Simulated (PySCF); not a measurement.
CH6BGaSi: excited-state calculation

The run: excited-state calculation of CH6BGaSi. Method and program: CIS/ANO-RCC-MB, RHF, sfX2C (PySCF 2.14.0).

The geometry comes from this level: GFN2-xTB.

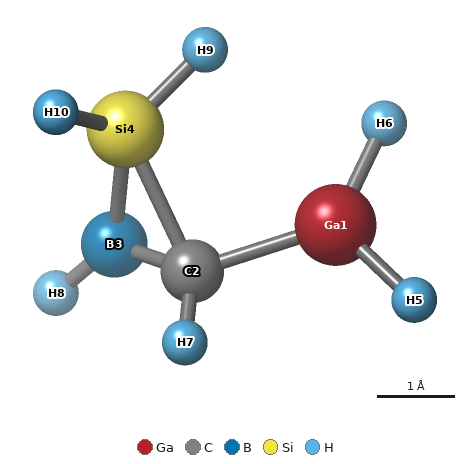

Fig. 1: The structure as given in the input (ball-and-stick view, seen at a tilt; atoms are numbered from 1 in the order of the input). Sticks mark near contacts.

## Input (run.py)
```python
from pyscf import gto, scf, tdscf

molecule = gto.M(
    atom=[
    ('Ga', (-1.286740, 0.764680, -0.844210)),
    ('C', (0.162360, -0.577600, -0.585680)),
    ('B', (0.432880, -1.530630, 0.546090)),
    ('Si', (0.908670, 0.196920, 1.174090)),
    ('H', (-1.743800, 1.112010, -2.322300)),
    ('H', (-2.156950, 1.442140, 0.287760)),
    ('H', (0.578320, -0.782060, -1.581530)),
    ('H', (0.756380, -2.648870, 0.570430)),
    ('H', (0.054440, 1.317050, 1.631460)),
    ('H', (2.294440, 0.706360, 1.123880)),
],
    max_memory=1860,
    spin=0,
    verbose=4,
    basis='ano-rcc-mb',
)

calc0 = scf.RHF(molecule)
calc0 = calc0.sfx2c1e()
calc0.conv_tol = 1e-10
calc0.kernel()
if not calc0.converged:
    calc0 = calc0.newton().run(calc0.mo_coeff, calc0.mo_occ)

energy = calc0.e_tot
print('E = %.10f Eh' % energy)

td = calc0.TDA()
td.nstates = 3
td.kernel()
td.analyze()
roots = td.e * 27.211386
osc = td.oscillator_strength()
print('state   eV      nm      f')
for i, (w, f) in enumerate(zip(roots, osc), 1):
    print('%3d %9.4f %8.1f %9.5f' % (i, w, 1239.842 / w, f))
```

Launch command:
```bash
OMP_NUM_THREADS=1 python run.py
```

## Output
```
PySCF version 2.14.0

[INPUT] num. atoms = 10
[INPUT] num. electrons = 62
[INPUT] charge = 0
[INPUT] spin (= nelec alpha-beta = 2S) = 0
[INPUT] symmetry False subgroup None
[INPUT] Mole.unit = angstrom
[INPUT] Symbol           X                Y                Z      unit          X                Y                Z       unit  Magmom
[INPUT]  1 Ga    -1.286740000000   0.764680000000  -0.844210000000 AA   -2.431586193523   1.445035772932  -1.595325691619 Bohr   0.0
[INPUT]  2 C      0.162360000000  -0.577600000000  -0.585680000000 AA    0.306815933584  -1.091505809549  -1.106774796635 Bohr   0.0
[INPUT]  3 B      0.432880000000  -1.530630000000   0.546090000000 AA    0.818024644802  -2.892471498043   1.031960539364 Bohr   0.0
[INPUT]  4 Si     0.908670000000   0.196920000000   1.174090000000 AA    1.717137437609   0.372124868449   2.218708545591 Bohr   0.0
[INPUT]  5 H     -1.743800000000   1.112010000000  -2.322300000000 AA   -3.295304416017   2.101394347778  -4.388510979077 Bohr   0.0
[INPUT]  6 H     -2.156950000000   1.442140000000   0.287760000000 AA   -4.076044764381   2.725249633280   0.543787589605 Bohr   0.0
[INPUT]  7 H      0.578320000000  -0.782060000000  -1.581530000000 AA    1.092866412358  -1.477879212977  -2.988658557783 Bohr   0.0
[INPUT]  8 H      0.756380000000  -2.648870000000   0.570430000000 AA    1.429351046099  -5.005638839577   1.077956473236 Bohr   0.0
[INPUT]  9 H      0.054440000000   1.317050000000   1.631460000000 AA    0.102876690221   2.488863792358   3.083012583183 Bohr   0.0
[INPUT] 10 H      2.294440000000   0.706360000000   1.123880000000 AA    4.335863209247   1.334826945348   2.123825396876 Bohr   0.0

nuclear repulsion = 279.145419760753
number of shells = 15
number of NR pGTOs = 309
number of NR cGTOs = 43
basis = ano-rcc-mb
ecp = {}

******** <class 'pyscf.x2c.sfx2c1e.sfX2C1eRHF'> ********
method = sfX2C1eRHF
initial guess = minao
damping factor = 0
level_shift factor = 0
DIIS = <class 'pyscf.scf.diis.CDIIS'>
diis_start_cycle = 1
diis_space = 8
diis_damp = 0
SCF conv_tol = 1e-10
SCF conv_tol_grad = None
SCF max_cycles = 50
direct_scf = True
direct_scf_tol = 1e-13

******** <class 'pyscf.x2c.sfx2c1e.SpinFreeX2CHelper'> ********
approx = 1e
xuncontract = 1
Set gradient conv threshold to 1e-05
Initial guess from minao.
init E= -2298.09421840103
  HOMO = -0.213759432944437  LUMO = 0.0161737672888469  gap/eV = 6.25680
cycle= 1 E= -2297.50988252102  delta_E= 0.584  |g|= 0.212  |ddm|= 3.86
  HOMO = -0.374256126875265  LUMO = 0.0371620024621737  gap/eV = 11.19526
cycle= 2 E= -2297.53674608422  delta_E= -0.0269  |g|= 0.061  |ddm|= 0.512
  HOMO = -0.375518530277156  LUMO = 0.0354137524766134  gap/eV = 11.18204
cycle= 3 E= -2297.53922627194  delta_E= -0.00248  |g|= 0.0242  |ddm|= 0.183
  HOMO = -0.373289949395745  LUMO = 0.0370367809639952  gap/eV = 11.16556
cycle= 4 E= -2297.53946449664  delta_E= -0.000238  |g|= 0.00479  |ddm|= 0.0443
  HOMO = -0.374651140626874  LUMO = 0.0369453227575691  gap/eV = 11.20011
cycle= 5 E= -2297.53949042596  delta_E= -2.59e-05  |g|= 0.00178  |ddm|= 0.0156
  HOMO = -0.374293011622321  LUMO = 0.0371148383505048  gap/eV = 11.19498
cycle= 6 E= -2297.53949580355  delta_E= -5.38e-06  |g|= 0.000529  |ddm|= 0.00871
  HOMO = -0.374288627202643  LUMO = 0.0371394496350114  gap/eV = 11.19553
cycle= 7 E= -2297.53949622845  delta_E= -4.25e-07  |g|= 0.000108  |ddm|= 0.00286
  HOMO = -0.37429342336572  LUMO = 0.0371392567435824  gap/eV = 11.19565
cycle= 8 E= -2297.5394962456  delta_E= -1.71e-08  |g|= 3.11e-05  |ddm|= 0.000488
  HOMO = -0.374292513627007  LUMO = 0.0371376441691997  gap/eV = 11.19558
cycle= 9 E= -2297.53949624732  delta_E= -1.72e-09  |g|= 8.54e-06  |ddm|= 0.000155
  HOMO = -0.374292979381594  LUMO = 0.0371384969542746  gap/eV = 11.19562
cycle= 10 E= -2297.53949624745  delta_E= -1.31e-10  |g|= 1.82e-06  |ddm|= 4.47e-05
  HOMO = -0.374292759642233  LUMO = 0.037138623023061  gap/eV = 11.19562
cycle= 11 E= -2297.53949624745  delta_E= -5e-12  |g|= 3.87e-07  |ddm|= 8.15e-06
  HOMO = -0.374292793990433  LUMO = 0.0371386268072161  gap/eV = 11.19562
```

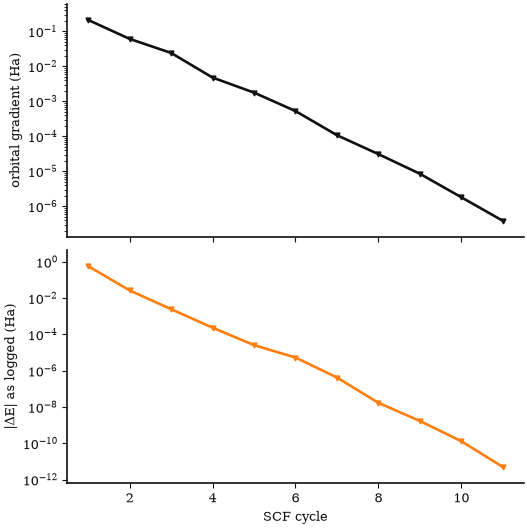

Fig. 2: Convergence of the self-consistent field: orbital gradient and size of the energy change against the SCF cycle. The residual falls at every step.

```
Extra cycle  E= -2297.53949624745  delta_E= -4.55e-13  |g|= 1.88e-07  |ddm|= 1.05e-06
converged SCF energy = -2297.53949624745
E = -2297.5394962475 Eh

******** <class 'pyscf.tdscf.rhf.TDA'> for <class 'pyscf.x2c.sfx2c1e.sfX2C1eRHF'> ********
nstates = 3 singlet
deg_eia_thresh = 1.000e-03
wfnsym = None
conv_tol = 1e-05
eigh lindep = 1e-12
eigh level_shift = 0
eigh max_cycle = 100

Excitation energies (eV)
[5.20030371 6.02815862 6.28592888]

** Singlet excitation energies and oscillator strengths **
      29 -> 33        0.21423
      31 -> 32       -0.35323
      31 -> 33        0.51856
      31 -> 34       -0.11859
      28 -> 32       -0.17117
      28 -> 33        0.34529
      29 -> 32       -0.19426
      29 -> 33        0.31046
      30 -> 32       -0.15812
      30 -> 33        0.33160
      31 -> 32        0.16338
      31 -> 33       -0.16760
      29 -> 32       -0.20644
      30 -> 32        0.39646
      31 -> 32        0.41031
      31 -> 33        0.31306

** Transition electric dipole moments (AU) **
state          X           Y           Z        Dip. S.      Osc.
  1         0.1667      0.5285     -0.0239      0.3077      0.0392
  2         0.2425     -0.3291      0.1085      0.1789      0.0264
  3         0.3920     -0.1429      0.2993      0.2637      0.0406

** Transition velocity dipole moments (imaginary part, AU) **
state          X           Y           Z        Dip. S.      Osc.
  1        -0.0149     -0.0059      0.0454      0.0023      0.0081
  2         0.0298     -0.0028      0.0345      0.0021      0.0063
  3         0.0310     -0.0208      0.0286      0.0022      0.0064

** Transition magnetic dipole moments (imaginary part, AU) **
state          X           Y           Z
  1         0.3038     -0.6539      0.4936
  2         0.6448     -0.8896     -0.6123
  3         0.6310     -0.5580      0.0796
state   eV      nm      f
  1    5.2003    238.4   0.03921
  2    6.0282    205.7   0.02642
  3    6.2859    197.2   0.04061
```

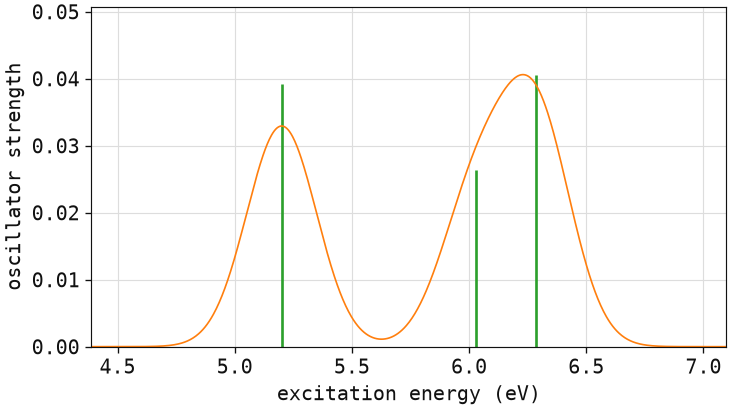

Fig. 3: Computed excitations as sticks (degenerate states added up, dark ones marked on the axis), with a Gaussian envelope of 0.35 eV full width at half maximum, scaled to the tallest. Of the 3 states the lowest lies at 5.20 eV (f = 0.039); the strongest line is at 6.29 eV, or 197 nm (f = 0.041).

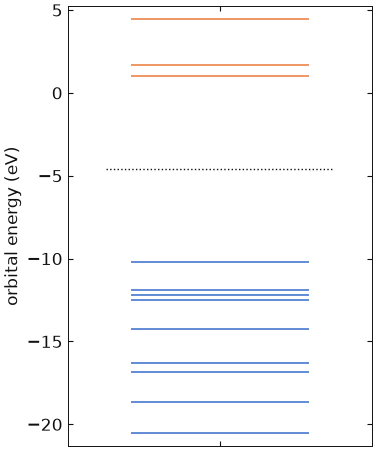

Fig. 4: Orbital energies near the frontier (SCF reference); the dotted line parts filled from empty levels, and levels within 0.02 eV of each other stand side by side. Highest filled −10.19 eV, lowest empty 1.01 eV, 11.20 eV apart.

## Summary

```csv
quantity,value
outcome,converged
total energy,−2297.539496 hartree
basis functions,43
HOMO of the SCF reference,−10.19 eV
LUMO of the SCF reference,1.01 eV
lowest excitation,5.20 eV
hardware,"1 thread of INTEL XEON PLATINUM @ 2.30GHz (Emerald Rapids), 24 GiB of memory available, shared host"
wall time,8.4 s
peak memory,0.17 GiB
```
